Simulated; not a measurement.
Geometry relaxation of Al

The run: geometry relaxation of Al (Fm-3m, 1 atom in the cell). Method and program: DFT, PBE, PAW with the program's default frozen-core files, scalar-relativistic, no spin polarisation.

The structure was built on a prototype by a generator; it need not be a known phase. It belongs to a series of runs on one base structure; here: bulk cell relaxed.

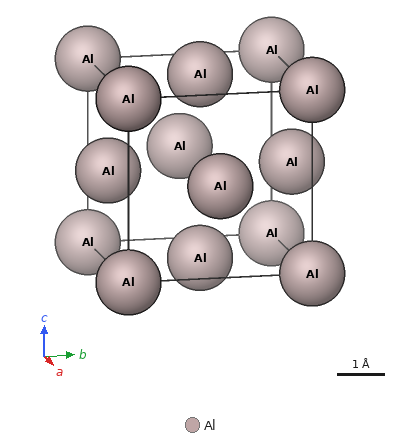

Fig. 1: The structure as given in the input (spheres-only view of the cell 4 times as large as that of the calculation, set on its symmetry axes, seen slightly off an axis).

Input
```yaml
crystal:
  lattice:
    - [0.0, 2.0199666694, 2.0199666694]
    - [2.0199666694, 0.0, 2.0199666694]
    - [2.0199666694, 2.0199666694, 0.0]
  atoms:
    - { symbol: Al, position: [0.0, 0.0, 0.0] }
kpoints:
  mp_grid: { grid: [18, 18, 18] }
scf:
  occupations: { method: fermi_dirac, width: 0.08 }
hamiltonian:
  xc: pbe
  pseudopotentials: { kind: paw }
output:
  forces: true
  stress: true
  write_density: true
  write_potential: true
  elf: true
  volumetric_format: npy
relax:
  f_tol: 0.005
  max_steps: 40
  cell: {}
```

Launched with:
```bash
dft run input.yaml --threads 1 --pin off --max-ram 3584MiB --backend cpu --events-out ev --progress --plain --runs-dir out
```

What the program printed
```
Engine: dft, x86_64-unknown-linux-gnu
Pseudopotentials: kind: paw
Pseudopotential: Al, paw, valence charge 3, recommended cutoff 420 eV (normal), Al.paw
Functional definition: PBE
  parameter kappa = 0.804
  parameter beta = 0.06672455060314922
  exchange = pbe_x(kappa = kappa, mu = beta*pi^2/3)
  correlation = pbe_c(beta = beta)
Crystal: 1 atoms, lattice volume = 16.484 Å³
Basis set: ecut = 420 eV, 331 PW (Γ), exchange–correlation on 40×40×40 points (8 copies of the dense FFT grid, shifted against one another)
Bands: 6, of which v1, the nominal top of the filled ones, is band 2 counted from 1 (1 counted from 0)
Symmetry: 48 space group operations
Space group: Fm-3m (ITA 225), of the structure as read, at distance tolerance 2.5e-5 Å
k-points: 195 of 5832
Non-local potential: Al, projectors of the file, l = 0: 2, l = 1: 2, l = 2: 1
PAW form: soft (Blöchl's): semilocal exchange-correlation on the pseudo side does not see the compensation charge
PAW one-centre angular grid: Al, 110 points (default); XC on 64 Gauss nodes
Initial density: superposition of atomic densities (neutral atoms: chi_scale 0, normalization atom), corrected by the library's trained network
Initial wavefunctions: pseudopotential atomic-orbital guess
Functional: x = pbe(κ = 0.804, μ = 0.2195149727645171), c = pbe(β = 0.06672455060314922)
SCF iter   1: F=—  HF=-537.504926 eV  |F-HF|=—  |Δ(HF+E_count)|=         —  Δρ=4.67e-4  dr2=1.05e-5  ethr=1.77e-3  ⟨swp⟩=4.7  Hψ=10021  notcnv=0
preconditioner: auto → none  [metal: Δε(μ)=0.004 eV  Ē_g=13.193 eV  σ=0.080 eV  W_gap=0.01  n_scr=0 (ndim 8)  ℏωp=15.8 eV  f_vac=0.000  D(μ)=0.47/eV (n_scr^D=0)]
SCF iter   2: F=—  HF=-537.504970 eV  |F-HF|=—  |Δ(HF+E_count)|=   4.39e-5  Δρ=2.36e-4  dr2=2.47e-6  ethr=3.50e-7  ⟨swp⟩=2.0  Hψ=2992  notcnv=0  defer=1
iter 3 did not close the SCF: its close was put off for the readings that it lacked (scf_convergence_deferred on its scf_iter line)
SCF iter   3: F=-537.504981 eV  HF=-537.504981 eV  |F-HF|=5.18e-10  |Δ(HF+E_count)|=   1.07e-5  Δρ=1.46e-5  dr2=3.12e-8  ethr=8.25e-8  ⟨swp⟩=2.0  Hψ=1402  notcnv=0  defer=1
iter 4 did not close the SCF: its close was put off for the readings that it lacked (scf_convergence_deferred on its scf_iter line)
SCF iter   4: F=-537.504981 eV  HF=-537.504981 eV  |F-HF|=7.38e-10  |Δ(HF+E_count)|=  9.36e-10  Δρ=4.56e-6  dr2=3.58e-9  ethr=1.04e-9  ⟨swp⟩=1.0  Hψ=1111  notcnv=0  defer=1
iter 5 did not close the SCF: its close was put off for the readings that it lacked (scf_convergence_deferred on its scf_iter line)
SCF iter   5: F=-537.504981 eV  HF=-537.504981 eV  |F-HF|=1.22e-11  |Δ(HF+E_count)|=  6.65e-10  Δρ=4.75e-7  dr2=4.30e-11  ethr=1.19e-10  ⟨swp⟩=1.0  Hψ=1111  notcnv=0  defer=1
SCF iter   6: F=-537.504981 eV  HF=-537.504981 eV  |F-HF|=7.96e-13  |Δ(HF+E_count)|=  8.41e-12  Δρ=1.07e-7  dr2=2.21e-12  ethr=1.43e-12  ⟨swp⟩=3.0  Hψ=3408  notcnv=0
SCF 1 converged in 6 iterations: F = -537.504981 eV  dr2 = 2.21e-12
  greatest PAW one-centre occupation: 0.446 electrons in one spin orbital (limit 2), on the Al atom at site 0 (counted from 0), in its partial waves of l = 0
relax step   1: F+E_penalty+E_count = -537.50498064 eV  Δ(F+E_penalty+E_count) = +0.000e0 eV  max|allowed force component| = 0.000e0 eV/Å  Δτ_max = 0.0000 Å  P = +0.060 GPa  Ω = 16.484 Å³  (6 SCF iters, accepted)
Crystal: 1 atoms, lattice volume = 16.498 Å³
Initial density: handed on by an earlier stage of this run
Initial wavefunctions: those handed on with the density
iter 1 solved again at ethr=2.68e-9 eV; its pass at ethr=3.10e-3 eV (dr2=8.05e-8 eV) is discarded
SCF iter   1: F=—  HF=-537.504953 eV  |F-HF|=—  |Δ(HF+E_count)|=         —  Δρ=2.31e-5  dr2=8.83e-8  ethr=2.68e-9  ⟨swp⟩=2.6  Hψ=11013  notcnv=0
preconditioner: auto → none  [metal: Δε(μ)=0.005 eV  Ē_g=13.186 eV  σ=0.080 eV  W_gap=0.01  n_scr=0 (ndim 8)  ℏωp=15.8 eV  f_vac=0.000  D(μ)=0.47/eV (n_scr^D=0)]
SCF iter   2: F=—  HF=-537.504977 eV  |F-HF|=—  |Δ(HF+E_count)|=   2.35e-5  Δρ=1.12e-5  dr2=2.09e-8  ethr=2.68e-9  ⟨swp⟩=1.0  Hψ=1170  notcnv=0
SCF iter   3: F=-537.504976 eV  HF=-537.504976 eV  |F-HF|=1.50e-11  |Δ(HF+E_count)|=   2.58e-8  Δρ=3.70e-7  dr2=9.15e-12  ethr=2.99e-10  ⟨swp⟩=5.1  Hψ=3001  notcnv=0
SCF 2 converged in 3 iterations: F = -537.504976 eV  dr2 = 9.15e-12
relax step   2: F+E_penalty+E_count = -537.50497650 eV  Δ(F+E_penalty+E_count) = +4.139e-6 eV  max|allowed force component| = 0.000e0 eV/Å  Δτ_max = 0.0000 Å  P = -0.007 GPa  Ω = 16.498 Å³  energy of the carried Pulay correction = -6.467e-6 eV  (3 SCF iters, accepted)
Initial wavefunctions: pseudopotential atomic-orbital guess (no wavefunctions were taken with the density)
iter 1 solved again at ethr=3.95e-9 eV; its pass at ethr=3.10e-3 eV (dr2=1.19e-7 eV) is discarded
SCF iter   1: F=—  HF=-537.504961 eV  |F-HF|=—  |Δ(HF+E_count)|=         —  Δρ=1.43e-6  dr2=7.27e-11  ethr=3.95e-9  ⟨swp⟩=3.1  Hψ=13672  notcnv=0
SCF iter   2: F=-537.504985 eV  HF=-537.504985 eV  |F-HF|=4.02e-11  |Δ(HF+E_count)|=   2.36e-5  Δρ=4.73e-7  dr2=3.87e-12  ethr=1.00e-12  ⟨swp⟩=3.9  Hψ=5486  notcnv=0
SCF 3 converged in 2 iterations: F = -537.504985 eV  dr2 = 3.87e-12
relax step   3: F+E_penalty+E_count = -537.50498501 eV  Δ(F+E_penalty+E_count) = -8.508e-6 eV  max|allowed force component| = 0.000e0 eV/Å  Δτ_max = 0.0000 Å  P = -0.007 GPa  Ω = 16.498 Å³  stress off target by 6.69e-3 GPa  SCF on the basis re-selected at this cell (its energy is not comparable with the rows above)  (2 SCF iters)
```

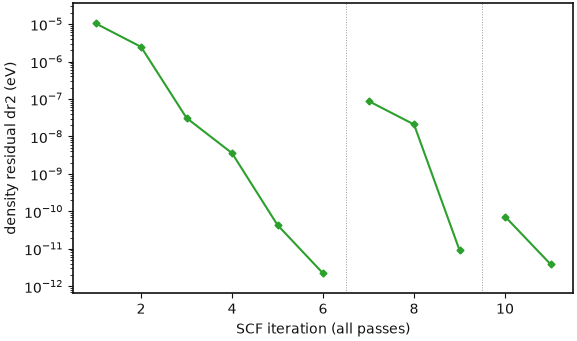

Fig. 2: Convergence of the self-consistent field: density residual dr2 against the SCF iteration. The dotted lines part the SCF passes of the relaxation: geometry steps, rejected trials and re-solves on a re-selected basis. The passes take 6, 3 and 2 iterations.

```
basis re-selected at this cell: Δ(F+E_penalty+E_count) = -8.508e-6 eV, ΔP = +0.001 GPa vs the last step (what re-selecting the basis moved, of the pressure what is left beyond the Pulay correction that the steps carried, after the strain that the cell walked since its last selection, with what the two solves' SCF thresholds leave and, on support functions, any second-order correction that the steps lacked; it is no measure of the basis error at this ecutwfc). This SCF's stress stands 6.69e-3 GPa from its target on what of the cell is left free (relax.cell.stress_tol is 5.00e-2 GPa) and its largest allowed force component is 0.00e0 eV/Å (relax.f_tol is 5.00e-3 eV/Å): within both
SCF converged after 2 iterations
Free energy (F): -537.504985 eV
Harris-Foulkes:  -537.504985 eV  (|F-HF|=4.02e-11)
Internal energy: -537.495391 eV  (E = F + TS)
E sigma→0 (E₀):  -537.500188 eV
Entropy (-TS):   -0.009594 eV (-9.594 meV/atom)
Fermi energy:    7.932487 eV
--- Per-component energies (eV) ---
  E_band       = 10.578049
  E_kinetic    = 22.774981
  E_local      = 9.899494  (includes V_loc(G=0)·N_el)
  E_nonlocal   = 10.310287
  E_hartree    = 0.104362
  E_xc         = -39.731134
  E_vxc        = -28.956607  (∫ρ·V_xc dr)
  E_paw        = -467.335735  (= ΣΔE_a)
  E_vpaw       = -3.658826  (= ΣTr[D̂ρ^β])
  E_aug_tail   = -0.000002  (compensation charges beyond the density's cutoff)
  E_ewald      = -73.517643
  E_smearing   = -0.009594  (= −TS)
  E_closure    = -0.000000  (closes the sum)
  Σ components = -537.504985   (vs F -537.504985, Δ=0.00e0)
--- Forces (eV/Å), atoms counted from 1 ---
  atom   1  Al    -0.00000000    -0.00000000     0.00000000
  max |Σ_I F_I| component: 5.14e-33 eV/Å
--- Stress (GPa, compression-positive) ---
       -0.006689       0.000000       0.000000
        0.000000      -0.006689       0.000000
        0.000000       0.000000      -0.006689
  P = ⅓ Tr σ = -0.0067 GPa (-0.067 kbar)
--- Band table (eV; the first three rows and the last of 195) ---
  k-point 0: bands = ["-3.1824", "20.4679", "20.4679", "20.4679", "22.0626", "22.0626"]
  k-point 1: bands = ["-3.0985", "18.9961", "20.1780", "20.1780", "22.4813", "22.4813"]
  k-point 2: bands = ["-2.8472", "16.7953", "19.6866", "19.6866", "22.6821", "23.3294"]
  k-point 194: bands = ["6.6642", "7.5874", "7.9335", "9.2792", "22.3661", "23.7406"]
--- Relaxed structure (2 steps of the walk, 2 accepted, 1 SCFs on fresh bases) ---
  F+E_penalty+E_count = -537.50498501 eV   max|allowed force component| = 0.000e0 eV/Å   (the final SCF, on the basis selected at the relaxed cell)
  cell:  # Å, volume = 16.4982 Å³
    - [-5.09537203289559e-35, 2.0205472809964093, 2.0205472809964093]
    - [2.0205472809964093, 1.0190744065791175e-34, 2.0205472809964093]
    - [2.0205472809964093, 2.0205472809964093, 3.5667604230269127e-34]
  atoms:
    - { symbol: Al, position: [0.0, 0.0, 0.0] }
```

File rho_z.tsv
```
# z_ang	rho[e/angstrom^3]
# format = dft-planar-average/11
# lattice	-0.000000000	2.020547281	2.020547281
# lattice	2.020547281	0.000000000	2.020547281
# lattice	2.020547281	2.020547281	0.000000000
# sites	1
# site	13	0.000000000	0.000000000	0.000000000
0.000000	1.807049e-1
0.142874	1.808128e-1
0.285749	1.811993e-1
0.428623	1.820305e-1
0.571497	1.832975e-1
0.714371	1.844330e-1
0.857246	1.845480e-1
1.000120	1.832117e-1
1.142994	1.808888e-1
1.285868	1.787010e-1
1.428743	1.778062e-1
1.571617	1.787010e-1
1.714491	1.808888e-1
1.857365	1.832117e-1
2.000240	1.845480e-1
2.143114	1.844330e-1
2.285988	1.832975e-1
2.428863	1.820305e-1
2.571737	1.811993e-1
2.714611	1.808128e-1
```

File v_z.tsv
```
# z_ang	v_es[eV]	v_tot[eV]
# format = dft-planar-average/11
# xc	pbe
# density_cutoff_ev	1680
# datasets	Al=:simpson_from_first_knot:soft
# lattice	-0.000000000	2.020547281	2.020547281
# lattice	2.020547281	0.000000000	2.020547281
# lattice	2.020547281	2.020547281	0.000000000
# sites	1
# site	13	0.000000000	0.000000000	0.000000000
0.000000	5.257015e-1	-1.068043e1
0.142874	5.650741e-1	-1.057098e1
0.285749	6.966685e-1	-1.022236e1
0.428623	9.813908e-1	-9.580341e0
0.571497	1.542496e0	-8.561789e0
0.714371	2.496556e0	-7.182671e0
0.857246	3.816033e0	-5.648481e0
1.000120	5.255825e0	-4.167322e0
1.142994	6.463573e0	-2.918703e0
1.285868	7.199048e0	-2.133420e0
1.428743	7.432045e0	-1.886887e0
1.571617	7.199048e0	-2.133420e0
1.714491	6.463573e0	-2.918703e0
1.857365	5.255825e0	-4.167322e0
2.000240	3.816033e0	-5.648481e0
2.143114	2.496556e0	-7.182671e0
2.285988	1.542496e0	-8.561789e0
2.428863	9.813908e-1	-9.580341e0
2.571737	6.966685e-1	-1.022236e1
2.714611	5.650741e-1	-1.057098e1
```

Trajectory as extended XYZ (Å, eV, eV/Å), 3 frames, from step=1 to step=3
```
1
Lattice="0.0000 2.0200 2.0200 2.0200 0.0000 2.0200 2.0200 2.0200 0.0000" Properties=species:S:1:pos:R:3:forces:R:3 step=1 energy=-537.50498 pressure_GPa=0.06
Al    0.0000    0.0000    0.0000    0.0000   0.0000   0.0000
1
Lattice="0.0000 2.0205 2.0205 2.0205 0.0000 2.0205 2.0205 2.0205 0.0000" Properties=species:S:1:pos:R:3:forces:R:3 step=2 energy=-537.50498 pressure_GPa=-0.01
Al    0.0000    0.0000    0.0000    0.0000   0.0000   0.0000
1
Lattice="0.0000 2.0205 2.0205 2.0205 0.0000 2.0205 2.0205 2.0205 0.0000" Properties=species:S:1:pos:R:3:forces:R:3 step=3 energy=-537.50499 pressure_GPa=-0.01
Al    0.0000    0.0000    0.0000    0.0000   0.0000   0.0000
```

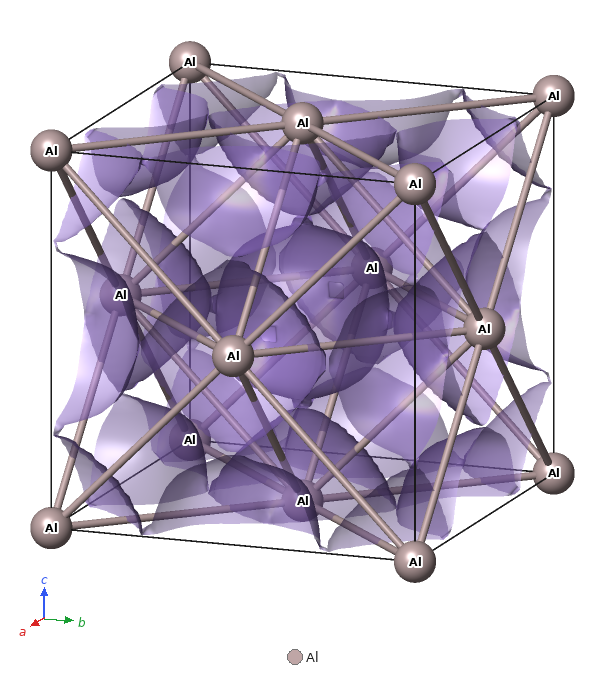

Fig. 3: Isosurface of the ELF at 0.5 (purple), seen slightly off an axis. Core shells and regions of very low density are left out. Sticks mark near contacts. The outline is the cell set on symmetry axes. The ELF exceeds this value in one network that runs through the whole crystal, counted in one cell of 4 atoms.  Values along the shortest contacts: The fields are those of the smooth PAW valence density.

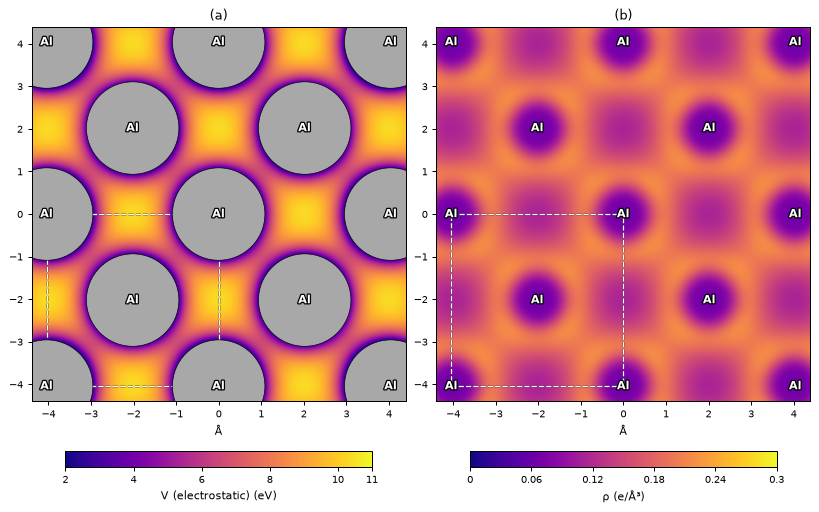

Fig. 4: (a) electrostatic potential (local pseudopotential plus Hartree) felt by an electron; (b) valence electron density on the (100) plane of the conventional cell. Grey discs, where drawn, cover atomic cores. The section cuts through Al sites. Al–Al (2.86 Å): ρ is about 0.2 e/Å³ halfway. Away from the nuclei the density in this plane falls to 0.11 e/Å³ at its lowest. Outside the cores the potential energy rises away from the atoms and is highest about 2.0 Å from the nearest atoms; outside the discs it spans about 8 eV, and its zero is arbitrary.

Key numbers

| quantity | value |
| --- | --- |
| outcome | converged |
| space group (tolerance 0.01 Å) | Fm-3m (225) |
| electrons treated | 3 |
| free energy | −537.5050 eV |
| Fermi energy | 7.932 eV |
| pressure | −0.01 GPa |
| final volume | 16.50 Å³ |
| largest force (length of the vector) at the end | under 0.001 eV/Å |
| final cell | a = 2.857 Å, b = 2.857 Å, c = 2.857 Å, α = 60.00°, β = 60.00°, γ = 60.00° |
| hardware | 1 thread of Intel Xeon (Sapphire Rapids), 64 GiB of memory available, shared host |
| wall time | 3.2 s |
| peak memory | 0.35 GiB |
